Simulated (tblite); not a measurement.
# Frequency calculation of C2H2OS (charge +1)

- system: C2H2OS, charge +1, multiplicity 2, SMILES [O+]#C[CH]S
- method: GFN2-xTB harmonic vibrations, gas phase (tblite 0.8.0)

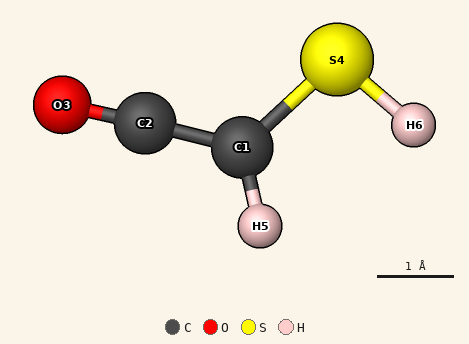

**Figure 1.** The input geometry (ball-and-stick view, seen on its broad side; atoms are numbered from 1 in the order of the input).

Input:
```
{"job": {"kind": "ir", "xc": "GFN2-xTB", "basis": "xTB"}, "charge": 1, "multiplicity": 2}
C      0.235905     0.025766    -0.205783
C     -0.406543     1.186185    -0.363889
O     -0.975040     2.154702    -0.504014
S      1.904630    -0.064522     0.203590
H     -0.340678    -0.880824    -0.344703
H      1.975592    -1.412903     0.225583
```

The first line tells a small driver script what to run in tblite; the rest is the geometry in Å.

Command:
```bash
OMP_NUM_THREADS=1 python <driver script> task.json out
```

The program's output:
```
mode    cm-1     km/mol
  1     173.5      0.46
  2     301.8     27.46
  3     489.7     18.95
  4     541.0      2.30
  5     592.1     54.33
  6     803.8     14.06
  7     905.5     16.15
  8    1062.7      1.98
  9    1282.1     36.41
 10    2285.6    774.14
 11    2321.4    306.58
 12    3025.5    102.37
ZPE 82.451  H(298)-E 97.052  G(298)-E 8.942 kJ/mol  S 295.52 J/(mol K)
```

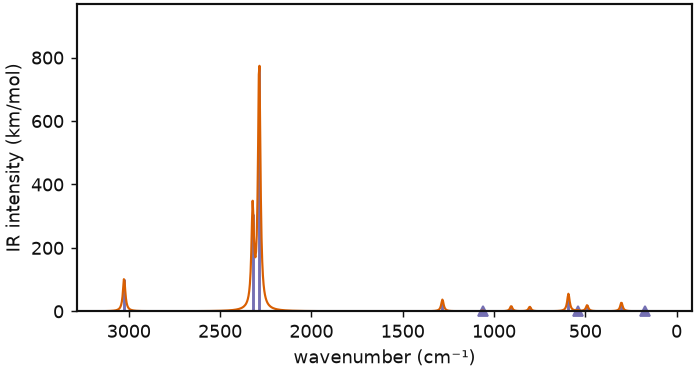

**Figure 2.** Harmonic infrared spectrum, unscaled: sticks (degenerate modes added up, dark ones marked on the axis) with a Lorentzian envelope of 16 cm⁻¹ full width, scaled to the tallest stick. 12 modes from 174 to 3026 cm⁻¹, none imaginary. The strongest line is at 2286 cm⁻¹ (774 km/mol). All modes, in cm⁻¹ (km/mol): 174 (0.5), 302 (27), 490 (18.9), 541 (2.3), 592 (54), 804 (14.1), 906 (16.1), 1063 (2.0), 1282 (36), 2286 (774), 2321 (307), 3026 (102).

Summary:

| quantity | value |
| --- | --- |
| outcome | converged |
| total energy | −328.3818 eV |
| zero-point energy | 19.7060 kcal/mol |
| hardware | 1 CPU thread, shared host |
| peak memory | 0.44 GiB |

The GFN2-xTB harmonic vibrations run behind this (6 atoms in its input) took 0.13 s of wall time on one thread of Intel Xeon Platinum 8375C. The machine was shared with other jobs, which can slow a run.
